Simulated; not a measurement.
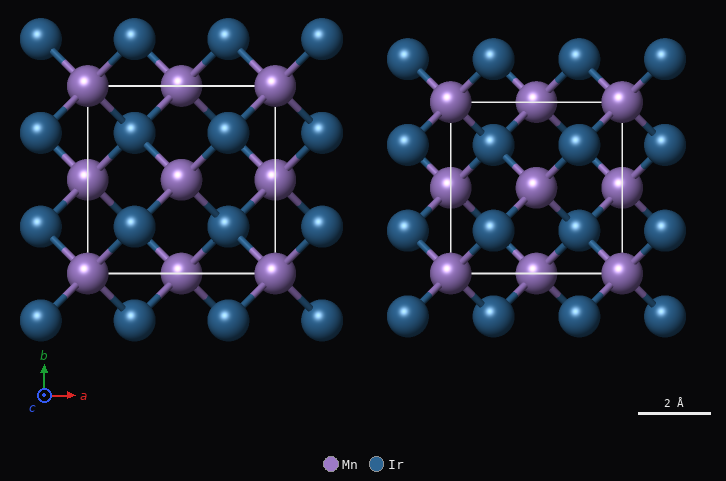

Two geometries of a crystal of MnIr (built on the zinc blende_216 type) (coarse preliminary run), drawn at one scale. One is the start of a relaxation, the other its converged end. Style: ball-and-stick. Shown: the conventional cell (4 times the calculation's cell), along the c axis. Lengths and directions refer to the drawn axes.

Computed with DFT r2SCAN, scalar-relativistic, plane waves, PAW. (plane-wave cutoff 500 eV; k-point mesh 6 × 6 × 6; occupations gaussian; smearing width 0.1 eV; no spin polarisation; cell and atoms relaxed; force threshold 0.04 eV/Å; at most 70 steps)

Which geometry has the lower energy?

Answer. The left one is the relaxed one. Case: zinc blende type (F-43m, No. 216). The atoms keep their places relative to the cell (all moves are under 0.005 Å). Cell: a = b = c 4.778 → 5.225 Å (+9.4 %). Volume +30.8 %. Near-neighbour distances that change, for instance: Ir–Mn 2.069 → 2.263 Å. The space group stays F-43m (No. 216). Over 4 accepted moves (5 points after the start) the energy falls by 1.849 eV per cell of the calculation. All forces vanish by symmetry, so only the cell relaxes. The pressure goes from 89.84 to 0.00 GPa. At 1 point the geometry stayed and the basis and grid were re-selected for the new cell (energy shift of 6.6 meV per cell of the calculation at most each time). Cost: 24 s on 1 thread of Arm Neoverse V2, with other jobs on the host, peak memory 0.4 GiB.
